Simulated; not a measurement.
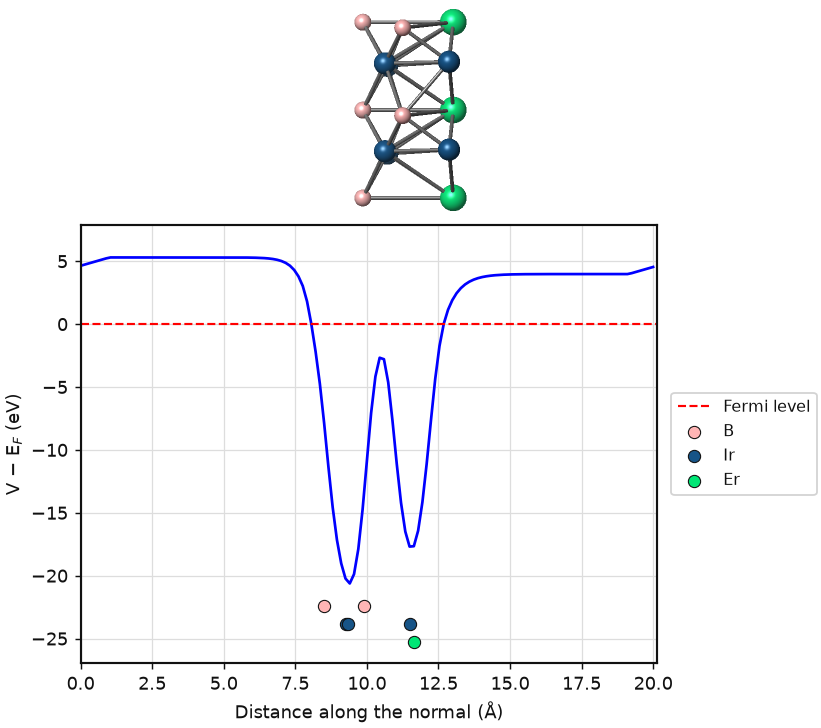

Plane-averaged electrostatic potential energy of an electron across the slab; circles at the bottom mark the heights of the atoms. The structure is drawn too.

The input:

```
crystal:
  lattice:
    - [5.431393, 0.0, 0.0]
    - [-0.009613, -3.055321, 0.0]
    - [0.0, 0.0, 20.14450751]
  atoms:
    - { symbol: B, position: [0.925716, 0.930261, 0.49069003] }
    - { symbol: B, position: [0.405205, 0.993591, 0.42195124] }
    - { symbol: Ir, position: [0.889579, 0.54365, 0.57065201] }
    - { symbol: Ir, position: [0.676329, 0.525461, 0.46008895] }
    - { symbol: Ir, position: [0.130122, 0.498372, 0.46400544] }
    - { symbol: Er, position: [0.402412, 0.994703, 0.57804876] }
kpoints:
  mp_grid: { grid: [4, 6, 1], shift: [0.5, 0.5, 0.0] }
magnetization:
  spin_polarized: false
scf:
  occupations: { method: fermi_dirac }
  lower_state_search: "off"
  max_iter: 200
hamiltonian:
  pseudopotentials: { kind: paw }
  xc: pbe
efield:
  axis: 3
  dipole_correction: true
basis:
  ecutwfc: 420
  fft_grid_basis: typed
output:
  forces: true
  stress: true
  eigenvalues: true
  bader: true
  populations: true
  elf: true
  write_potential: true
  volumetric_format: npy
  dos:
    e_range: [-12, 8]
    de: 0.05
    projected: { site_lists: { B: [B], Er: [Er], Ir: [Ir] } }
    method: { smearing: { sigma: 0.1, scheme: gaussian } }
  write_potential_components: true
checkpoint:
  read: saved_state
```

Q: Read off the work function of each face.

A: The work function is 3.98 eV at the right face and 5.30 eV at the left.

Q: How thick are slab and vacuum?

A: The outermost atoms are 3.1 Å apart, which leaves 17.0 Å of vacuum in a cell 20.1 Å high.

Q: Do the two faces differ, and what does that say about the slab's dipole?

A: The vacuum levels differ by 1.32 eV, so the slab carries a dipole along its normal.

The open f shell carries no moment in this run, so this isn't likely the ground state. This magnetic state lies 202 meV an atom above the lowest one found. The atoms aren't at rest in this cell (largest force 11.0 eV/Å), so the relaxed material can differ. Spin-orbit coupling is left out, which matters for Ir and Er.

Time and hardware: the run behind this (6 atoms in its input) needed 2.1 min of wall time on one thread (processor not recorded). The program was a development build.
